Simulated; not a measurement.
## Re(0001) / 5.0 Å / 1 layer Pd(111) / 5.0 Å / Re(0001): current against voltage

Does scattering inside the middle film matter for Re(0001) / 5.0 Å / 1 layer Pd(111) / 5.0 Å / Re(0001)?

Method: plane-wave DFT, PBE, PAW files; density and current solved under bias between two reservoirs (Landauer), atoms on ideal sites; PAW set soft_1.

### 1. The starting structure

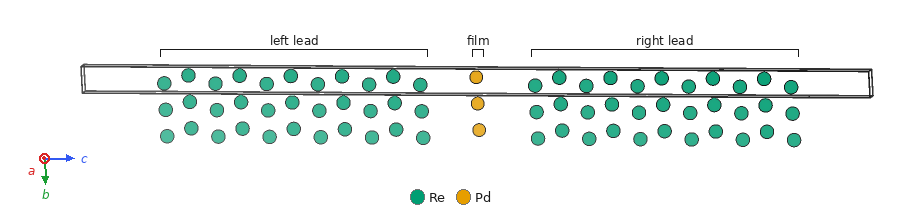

The cell as given, from the side, with the c axis across the page (rhenium teal, palladium orange). 1×3×1 cells are drawn.

The cell holds 23 atoms: 22 Re and 1 Pd. Cell: a = 2.761 Å, b = 2.761 Å, c = 68.582 Å, α = 90.0°, β = 90.0°, γ = 120.0°. It derives from Re and Pd. Regions: left lead, 11 atoms (11 Re); right lead, 11 atoms (11 Re); film, 1 atom (1 Pd). Vacuum lies along c.

### 2. With a voltage probe of 25 meV

The density is solved on a 8×8 mesh with one point along the slab's normal, since vacuum closes the cell; the transmission takes a finer 16×16 mesh, because tunnelling weighs small parts of the zone. The current is taken at 300 K, and the energy step of 0.036 eV resolves that Fermi function; the density is filled with the wider smearing of 0.1 eV, which the coarser mesh needs. The outer part of each lead acts as a reservoir. The middle film gets a voltage probe: a level width of 0.025 eV and a Fermi level of its own, at which no net current enters it.

input.yaml

```yaml
crystal:
  lattice:
    - [2.7608, 0.0, 0.0]
    - [-1.3804, 2.3909229348, 0.0]
    - [0.0, 0.0, 68.582]
  atoms:
    - { symbol: Re, position: [0.3333333333, 0.6666666667, 0.1020675979] }
    - { symbol: Re, position: [0.6666666667, 0.3333333333, 0.1345702954] }
    - { symbol: Re, position: [0.3333333333, 0.6666666667, 0.1670729929] }
    - { symbol: Re, position: [0.6666666667, 0.3333333333, 0.1995756904] }
    - { symbol: Re, position: [0.3333333333, 0.6666666667, 0.2320783879] }
    - { symbol: Re, position: [0.6666666667, 0.3333333333, 0.2645810854] }
    - { symbol: Re, position: [0.3333333333, 0.6666666667, 0.2970837829] }
    - { symbol: Re, position: [0.6666666667, 0.3333333333, 0.3295864804] }
    - { symbol: Re, position: [0.3333333333, 0.6666666667, 0.3620891779] }
    - { symbol: Re, position: [0.6666666667, 0.3333333333, 0.3945918754] }
    - { symbol: Re, position: [0.3333333333, 0.6666666667, 0.4270945729] }
    - { symbol: Pd, position: [0.6666666667, 0.3333333333, 0.5] }
    - { symbol: Re, position: [0.3333333333, 0.6666666667, 0.5729054271] }
    - { symbol: Re, position: [0.6666666667, 0.3333333333, 0.6054081246] }
    - { symbol: Re, position: [0.3333333333, 0.6666666667, 0.6379108221] }
    - { symbol: Re, position: [0.6666666667, 0.3333333333, 0.6704135196] }
    - { symbol: Re, position: [0.3333333333, 0.6666666667, 0.7029162171] }
    - { symbol: Re, position: [0.6666666667, 0.3333333333, 0.7354189146] }
    - { symbol: Re, position: [0.3333333333, 0.6666666667, 0.7679216121] }
    - { symbol: Re, position: [0.6666666667, 0.3333333333, 0.8004243096] }
    - { symbol: Re, position: [0.3333333333, 0.6666666667, 0.8329270071] }
    - { symbol: Re, position: [0.6666666667, 0.3333333333, 0.8654297046] }
    - { symbol: Re, position: [0.3333333333, 0.6666666667, 0.8979324021] }
kpoints:
  mp_grid: { grid: [8, 8, 1] }
hamiltonian:
  xc: pbe
  pseudopotentials: { kind: paw, paw: { folder: soft_1 } }
scf:
  occupations: { method: fermi_dirac, width: 0.1 }
  max_iter: 80
output:
  current_voltage:
    leads: [[4, 6], [16, 18]]
    bias: [0.5]
    kmesh: [16, 16]
    de: 0.036
    electrode_ends: [10, 12]
    voltage_probe: { sites: [11, 11], broadening: 0.025 }
  write_potential: true
  write_density: true
  volumetric_format: npy
```

Command:

```sh
> dft run input.yaml --threads 4 --pin off --max-ram 15360MiB --backend cpu --events-out ev --progress --plain --runs-dir out
```

Numbers of over 12 decimals in the logs are rounded to 6 here.

Log:

```text
Engine: dft, aarch64-unknown-linux-gnu
Pseudopotentials: kind: paw
Pseudopotential: Re, paw, valence charge 15, recommended cutoff 420 eV (normal), soft_1/Re.paw
Pseudopotential: Pd, paw, valence charge 18, recommended cutoff 420 eV (normal), soft_1/Pd.paw
Functional definition: PBE
  parameter kappa = 0.804
  parameter beta = 0.066725
  exchange = pbe_x(kappa = kappa, mu = beta*pi^2/3)
  correlation = pbe_c(beta = beta)
Crystal: 23 atoms, lattice volume = 452.700 Å³
Basis set: ecut = 420 eV, 8827 PW (Γ)
Bands: 209, of which v1, the nominal top of the filled ones, is band 174 counted from 1 (173 counted from 0)
Symmetry: 12 space group operations
Space group: P-6m2 (ITA 187), of the structure as read, at distance tolerance 7.7e-5 Å
k-points: 10 of 64 (time reversal used)
Non-local potential: Re, projectors of the file, l = 0: 3, l = 1: 2, l = 2: 2, l = 3: 1
Non-local potential: Pd, projectors of the file, l = 0: 2, l = 1: 2, l = 2: 2, l = 3: 1
PAW form: soft (Blöchl's): semilocal exchange-correlation on the pseudo side does not see the compensation charge
PAW one-centre angular grid: Re, 590 points (default); XC on 64 Gauss nodes
PAW one-centre angular grid: Pd, 590 points (default); XC on 64 Gauss nodes
Initial wavefunctions: pseudopotential atomic-orbital guess
Functional: x = pbe(κ = 0.804, μ = 0.219515), c = pbe(β = 0.066725)
SCF iter   1: F=—  HF=-246123.608398 eV  |F-HF|=—  |Δ(HF+E_count)|=         —  Δρ=2.08e-1  dr2=7.86e3  ethr=3.10e-3  ⟨swp⟩=7.2  Hψ=8587  notcnv=0
preconditioner: auto → LDOS  [metal: Δε(μ)=0.009 eV  Ē_g=5.826 eV  σ=0.100 eV  W_gap=0.02  n_scr=56 (ndim 8)  ℏωp=22.3 eV  f_vac=0.208  D(μ)=19.93/eV (n_scr^D=198)  β→1.0]
SCF iter   2: F=—  HF=-246151.213866 eV  |F-HF|=—  |Δ(HF+E_count)|=    2.76e1  Δρ=1.90e-1  dr2=3.75e2  ethr=3.10e-3  ⟨swp⟩=6.4  Hψ=9308  notcnv=0  defer=57
SCF iter   3: F=—  HF=-246106.329716 eV  |F-HF|=—  |Δ(HF+E_count)|=    4.49e1  Δρ=8.54e-2  dr2=3.49e2  ethr=3.10e-3  ⟨swp⟩=4.5  Hψ=6554  notcnv=0  defer=71
SCF iter   4: F=—  HF=-246095.508165 eV  |F-HF|=—  |Δ(HF+E_count)|=    1.08e1  Δρ=3.04e-2  dr2=1.14e2  ethr=3.10e-3  ⟨swp⟩=3.3  Hψ=5092  notcnv=0  defer=76
SCF iter   5: F=—  HF=-246092.229324 eV  |F-HF|=—  |Δ(HF+E_count)|=    3.28e0  Δρ=2.16e-2  dr2=7.70e0  ethr=3.10e-3  ⟨swp⟩=3.0  Hψ=4444  notcnv=0  defer=73
SCF iter   6: F=—  HF=-246092.280142 eV  |F-HF|=—  |Δ(HF+E_count)|=   5.08e-2  Δρ=1.38e-2  dr2=2.71e1  ethr=2.21e-3  ⟨swp⟩=2.7  Hψ=3320  notcnv=0  defer=71  recentre
SCF iter   7: F=—  HF=-246091.934403 eV  |F-HF|=—  |Δ(HF+E_count)|=   3.46e-1  Δρ=6.09e-3  dr2=2.09e-1  ethr=2.21e-3  ⟨swp⟩=2.1  Hψ=2554  notcnv=0  defer=72
SCF iter   8: F=—  HF=-246092.173934 eV  |F-HF|=—  |Δ(HF+E_count)|=   2.40e-1  Δρ=3.30e-2  dr2=1.64e2  ethr=5.99e-5  ⟨swp⟩=3.0  Hψ=4760  notcnv=0  defer=74
SCF iter   9: F=—  HF=-246092.022336 eV  |F-HF|=—  |Δ(HF+E_count)|=   1.52e-1  Δρ=1.12e-2  dr2=1.35e1  ethr=5.99e-5  ⟨swp⟩=2.8  Hψ=4102  notcnv=0  defer=74
SCF iter  10: F=—  HF=-246091.898805 eV  |F-HF|=—  |Δ(HF+E_count)|=   1.24e-1  Δρ=1.43e-3  dr2=6.23e-3  ethr=5.99e-5  ⟨swp⟩=2.0  Hψ=3692  notcnv=0  defer=74
SCF iter  11: F=—  HF=-246091.897282 eV  |F-HF|=—  |Δ(HF+E_count)|=   1.52e-3  Δρ=5.15e-4  dr2=2.18e-3  ethr=1.79e-6  ⟨swp⟩=3.0  Hψ=4236  notcnv=0  defer=74
SCF iter  12: F=—  HF=-246091.897866 eV  |F-HF|=—  |Δ(HF+E_count)|=   5.84e-4  Δρ=1.34e-3  dr2=2.52e-1  ethr=6.26e-7  ⟨swp⟩=3.0  Hψ=4076  notcnv=0  defer=74  recentre
SCF iter  13: F=—  HF=-246091.896938 eV  |F-HF|=—  |Δ(HF+E_count)|=   9.28e-4  Δρ=1.47e-4  dr2=4.03e-3  ethr=6.26e-7  ⟨swp⟩=2.0  Hψ=2300  notcnv=0  defer=74
SCF iter  14: F=—  HF=-246091.896925 eV  |F-HF|=—  |Δ(HF+E_count)|=   1.29e-5  Δρ=1.25e-4  dr2=1.92e-3  ethr=6.26e-7  ⟨swp⟩=1.4  Hψ=2042  notcnv=0  defer=74
SCF iter  15: F=—  HF=-246091.896927 eV  |F-HF|=—  |Δ(HF+E_count)|=   2.00e-6  Δρ=3.53e-5  dr2=8.03e-5  ethr=5.51e-7  ⟨swp⟩=2.0  Hψ=2169  notcnv=0  defer=74
SCF iter  16: F=—  HF=-246091.897489 eV  |F-HF|=—  |Δ(HF+E_count)|=   5.62e-4  Δρ=4.07e-5  dr2=2.00e-4  ethr=2.31e-8  ⟨swp⟩=2.0  Hψ=3092  notcnv=0  defer=74
SCF iter  17: F=—  HF=-246091.897489 eV  |F-HF|=—  |Δ(HF+E_count)|=   4.63e-7  Δρ=2.32e-5  dr2=7.37e-5  ethr=2.31e-8  ⟨swp⟩=1.5  Hψ=2115  notcnv=0  defer=74
SCF iter  18: F=—  HF=-246091.897489 eV  |F-HF|=—  |Δ(HF+E_count)|=   2.09e-7  Δρ=9.40e-6  dr2=1.22e-5  ethr=2.12e-8  ⟨swp⟩=1.4  Hψ=2018  notcnv=0  defer=74
SCF iter  19: F=—  HF=-246091.897488 eV  |F-HF|=—  |Δ(HF+E_count)|=   5.56e-8  Δρ=1.87e-6  dr2=4.47e-7  ethr=3.50e-9  ⟨swp⟩=1.6  Hψ=2333  notcnv=0  defer=74
SCF iter  20: F=-246091.897488 eV  HF=-246091.897488 eV  |F-HF|=8.88e-9  |Δ(HF+E_count)|=   1.83e-8  Δρ=3.33e-7  dr2=9.01e-9  ethr=2.87e-11  ⟨swp⟩=9.8  Hψ=7161  notcnv=0
SCF 1 converged in 20 iterations: F = -246091.897488 eV  dr2 = 9.01e-9
  greatest PAW one-centre occupation: 1.000 electrons in one spin orbital (limit 2), on the Re atom at site 16 (counted from 0), in its partial waves of l = 0
bias +0 V, iteration  1: dr2 2.54e-1 eV, mean Fermi level 16.6211 eV
bias +0 V, iteration  2: dr2 1.59e-3 eV, mean Fermi level 16.6217 eV
bias +0 V, iteration  3: dr2 6.37e-4 eV, mean Fermi level 16.6223 eV
bias +0 V, iteration  4: dr2 8.61e-5 eV, mean Fermi level 16.6224 eV
bias +0 V, iteration  5: dr2 1.16e-5 eV, mean Fermi level 16.6225 eV
bias +0 V, iteration  6: dr2 1.13e-6 eV, mean Fermi level 16.6226 eV
bias +0 V, iteration  7: dr2 3.42e-8 eV, mean Fermi level 16.6226 eV
transmission: 144 of 1440 steps passed
transmission: 288 of 1440 steps passed
[...]
transmission: 1440 of 1440 steps passed
bias +0.5 V, iteration  1: dr2 6.87e2 eV, mean Fermi level 16.6344 eV
bias +0.5 V, iteration  2: dr2 5.40e1 eV, mean Fermi level 16.6235 eV
bias +0.5 V, iteration  3: dr2 2.74e0 eV, mean Fermi level 16.6246 eV
bias +0.5 V, iteration  4: dr2 1.77e-2 eV, mean Fermi level 16.6245 eV
bias +0.5 V, iteration  5: dr2 4.23e-4 eV, mean Fermi level 16.6247 eV
bias +0.5 V, iteration  6: dr2 3.37e-5 eV, mean Fermi level 16.6245 eV
bias +0.5 V, iteration  7: dr2 6.20e-6 eV, mean Fermi level 16.6246 eV
bias +0.5 V, iteration  8: dr2 3.46e-7 eV, mean Fermi level 16.6246 eV
bias +0.5 V, iteration  9: dr2 2.48e-8 eV, mean Fermi level 16.6246 eV
transmission: 144 of 1440 steps passed
transmission: 288 of 1440 steps passed
[...]
transmission: 1440 of 1440 steps passed
bias +0.5 V, iteration  1: dr2 2.01e1 eV, mean Fermi level 16.6493 eV
bias +0.5 V, iteration  2: dr2 2.31e-1 eV, mean Fermi level 16.6369 eV
bias +0.5 V, iteration  3: dr2 1.95e-2 eV, mean Fermi level 16.6365 eV
bias +0.5 V, iteration  4: dr2 4.80e-3 eV, mean Fermi level 16.6364 eV
bias +0.5 V, iteration  5: dr2 3.97e-4 eV, mean Fermi level 16.6368 eV
bias +0.5 V, iteration  6: dr2 1.01e-4 eV, mean Fermi level 16.6366 eV
bias +0.5 V, iteration  7: dr2 3.21e-6 eV, mean Fermi level 16.6366 eV
bias +0.5 V, iteration  8: dr2 6.44e-7 eV, mean Fermi level 16.6366 eV
bias +0.5 V, iteration  9: dr2 4.08e-8 eV, mean Fermi level 16.6366 eV
transmission: 144 of 1440 steps passed
transmission: 288 of 1440 steps passed
[...]
transmission: 1440 of 1440 steps passed
bias +0.5 V, iteration  1: dr2 1.65e0 eV, mean Fermi level 16.6295 eV
bias +0.5 V, iteration  2: dr2 5.74e-1 eV, mean Fermi level 16.6331 eV
bias +0.5 V, iteration  3: dr2 4.82e-3 eV, mean Fermi level 16.6316 eV
bias +0.5 V, iteration  4: dr2 1.25e-3 eV, mean Fermi level 16.6313 eV
bias +0.5 V, iteration  5: dr2 1.30e-4 eV, mean Fermi level 16.6309 eV
bias +0.5 V, iteration  6: dr2 1.79e-5 eV, mean Fermi level 16.6310 eV
bias +0.5 V, iteration  7: dr2 1.66e-7 eV, mean Fermi level 16.6311 eV
bias +0.5 V, iteration  8: dr2 9.52e-8 eV, mean Fermi level 16.6310 eV
transmission: 144 of 1440 steps passed
transmission: 288 of 1440 steps passed
[...]
transmission: 1440 of 1440 steps passed
bias +0.5 V, iteration  1: dr2 2.38e-2 eV, mean Fermi level 16.6319 eV
bias +0.5 V, iteration  2: dr2 2.21e-3 eV, mean Fermi level 16.6315 eV
bias +0.5 V, iteration  3: dr2 2.11e-5 eV, mean Fermi level 16.6316 eV
bias +0.5 V, iteration  4: dr2 2.38e-6 eV, mean Fermi level 16.6316 eV
bias +0.5 V, iteration  5: dr2 4.41e-7 eV, mean Fermi level 16.6316 eV
bias +0.5 V, iteration  6: dr2 4.78e-8 eV, mean Fermi level 16.6316 eV
transmission: 144 of 1440 steps passed
transmission: 288 of 1440 steps passed
[...]
transmission: 1440 of 1440 steps passed
WARN: The output density's exchange-correlation potential varies sharply where the density is thin. Do not read a vacuum level from v_tot or v_xc, or from such a field of the output density. On a cell that repeats whose density bears no net charge and no dipole along the vacuum's axis use v_es (v_loc + v_h of the components); under efield.dipole_correction with no amplitude use v_es + v_field, which holds any externa [...]
SCF converged after 20 iterations
Free energy (F): -246091.897488 eV
Harris-Foulkes:  -246091.897488 eV  (|F-HF|=8.88e-9)
Internal energy: -246091.141162 eV  (E = F + TS)
E sigma→0 (E₀):  -246091.519325 eV
Entropy (-TS):   -0.756327 eV (-32.884 meV/atom)
Fermi energy:    16.614960 eV
--- Per-component energies (eV) ---
  E_band       = -4184.868852
  E_kinetic    = 11938.633000
  E_local      = -431613.730786  (includes V_loc(G=0)·N_el)
  E_nonlocal   = 2138.150852
  E_hartree    = 211829.522122
  E_xc         = -7973.448839
  E_vxc        = -6544.533020  (∫ρ·V_xc dr)
  E_paw        = -195313.026849  (= ΣΔE_a)
  E_vpaw       = -3762.421168  (= ΣTr[D̂ρ^β])
  E_aug_tail   = 0.001353  (compensation charges beyond the density's cutoff)
  E_ewald      = 162902.757985
  E_smearing   = -0.756327  (= −TS)
  E_closure    = 0.000000  (closes the sum)
  Σ components = -246091.897488   (vs F -246091.897488, Δ=0.00e0)
--- Band table (eV; the first three rows and the last of 10) ---
  k-point 0: bands = [... 170 lower, 15.6661, 15.6860, 15.6860, 15.6860, 15.6860, 15.7628, 15.8222, 15.8222, ... 31 higher]
  k-point 1: bands = [... 170 lower, 15.6955, 15.7349, 15.8279, 15.8360, 15.8360, 15.8538, 15.9486, 16.0171, ... 31 higher]
  k-point 2: bands = [... 170 lower, 16.1335, 16.2202, 16.2202, 16.4203, 16.4984, 16.4984, 16.7945, 16.7945, ... 31 higher]
  k-point 9: bands = [... 170 lower, 16.4678, 16.5644, 16.5645, 16.7682, 16.7682, 17.1478, 17.1478, 17.7411, ... 31 higher]
--- Current–voltage curve ---
  leads      : [4, 6] from 7.00 to 29.29 and [16, 18] from 39.29 to 61.58 Å, reservoirs outside 21.19 and 47.40
  electrodes : end at 29.29 and 39.29 Å
  density    : 316 bands, filled at a thermal energy of 1.000e-1 eV; current at 300 K
  bias (V)   current (A)   every other point   every other energy   edges, levels   drop (V)   electrons moved   misfit (meV)   iterations
        +0      0.0000e0            0.0000e0             0.0000e0        0.0000e0     +0.000            0.00e0          104.4   7
      +0.5     4.8829e-7           4.7229e-7            4.9454e-7       1.9154e-7     +0.490           3.91e-3          104.9   32
  At 0 V the conductance is 2.6515e-6 S, 4.0170e13 S/m².
```

Elapsed: 19 min, on 4 threads of Arm Neoverse V1, shared host; peak memory 3.6 GiB; 54 min of CPU time.

Numbers from this step:

```
free energy                               : -246091.8975 eV
energy at zero smearing                   : -246091.5193 eV
Fermi energy                              : 16.61 eV
conductance at 0 V                        : 4.02e13 S/m²
conductance at 0 V per cell               : 0.03422 G₀
current at 0.5 V                          : 4.88e-7 A
voltage drop at 0.5 V                     : 0.4900 V
cell area                                 : 6.601 Å²
I/V at the lowest positive bias, per cell : 0.01260 G₀
```

Cell area 6.601 Å². Current through one cell, I against bias:

| bias (V) | current through one cell, I (nA) |
| --- | --- |
| 0.000 | 0 |
| 0.500 | 488 |

Curves for up to five of the biases; the window between the two Fermi levels is ±V/2. Transmission per spin, zone mean against energy, zero at the mean Fermi level; read off at these points:

| energy (eV) | 0 V | 0.5 V |
| --- | --- | --- |
| -0.540 | - | 0.0310 |
| -0.432 | - | 0.0121 |
| -0.288 | 0.0610 | 0.00637 |
| -0.180 | 0.0227 | 0.00970 |
| -0.072 | 0.0261 | 0.00443 |
| -0.036 | 0.0561 | 0.00431 |
| 0.000 | 0.0438 | 0.00845 |
| 0.072 | 0.00662 | 0.0109 |
| 0.144 | 0.0131 | 0.00497 |
| 0.180 | 0.00560 | 0.00661 |
| 0.288 | 0.0295 | 0.00669 |
| 0.432 | - | 0.00178 |
| 0.540 | - | 0.00435 |

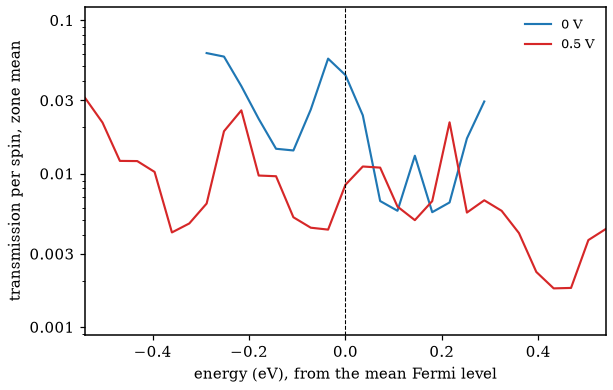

Transmission per spin, zone mean against energy.

The open channels of the leads at 0 V, zone mean by energy, zero at the Fermi level:

| energy (eV) | channels left | channels right |
| --- | --- | --- |
| -0.288 | 1.40 | 1.40 |
| -0.252 | 1.38 | 1.38 |
| -0.216 | 1.47 | 1.47 |
| -0.180 | 1.42 | 1.42 |
| -0.144 | 1.45 | 1.45 |
| -0.108 | 1.33 | 1.33 |
| -0.072 | 1.26 | 1.26 |
| -0.036 | 1.26 | 1.26 |
| 0.000 | 1.23 | 1.23 |
| 0.036 | 1.28 | 1.28 |
| 0.072 | 1.30 | 1.30 |
| 0.108 | 1.21 | 1.21 |
| 0.144 | 1.21 | 1.21 |
| 0.180 | 1.21 | 1.21 |
| 0.216 | 1.22 | 1.22 |
| 0.252 | 1.29 | 1.29 |
| 0.288 | 1.29 | 1.29 |

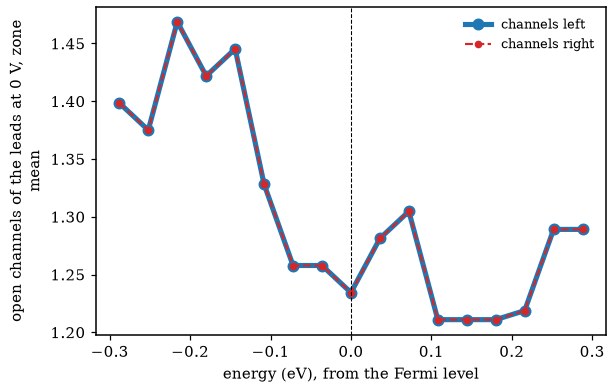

Open channels of the leads at 0 V, zone mean against energy.

Table of Hartree potential energy less that at 0 V, planar mean, 0.5 V by z:

| z (Å) | Hartree potential energy less that at 0 V, planar mean, 0.5 V (eV) |
| --- | --- |
| 5 | 0.242 |
| 10 | 0.259 |
| 15 | 0.258 |
| 20 | 0.255 |
| 25 | 0.254 |
| 30 | 0.258 |
| 35 | -0.117 |
| 40 | -0.233 |
| 45 | -0.234 |
| 50 | -0.238 |
| 55 | -0.241 |
| 60 | -0.241 |
| 65 | -0.165 |

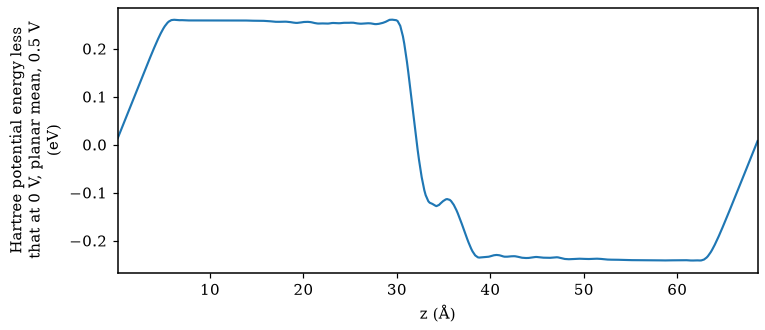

Hartree potential energy less that at 0 V, planar mean, 0.5 V against z.

The biased cycles converged, and the potential of a lead differs from one period to the next by at most 105 meV, more than the few hundredths of an eV wanted.

By hand: at 0.5 V the transmission averages 0.00991 per spin between −V/2 and V/2, so I ≈ G0 T V = 7.748×10⁻⁵ S × 0.00991 × 0.5 V = 3.8e-7 A, against 4.9e-7 A from the program's sum. The listed transmission is the coherent part alone; the rest of the current passes by way of the voltage probe.

(Part 1 of 2 ends here.)

[Logs are printed without paths, hosts, clocks, repeated set-up lines and the standing remarks that a program may print on its own settings, such as how far it seeks lower states.]

[Hosts, paths, dates, database ids (printed as entryN), source tags and the programs' standing remarks are cut or masked in the printed files.]
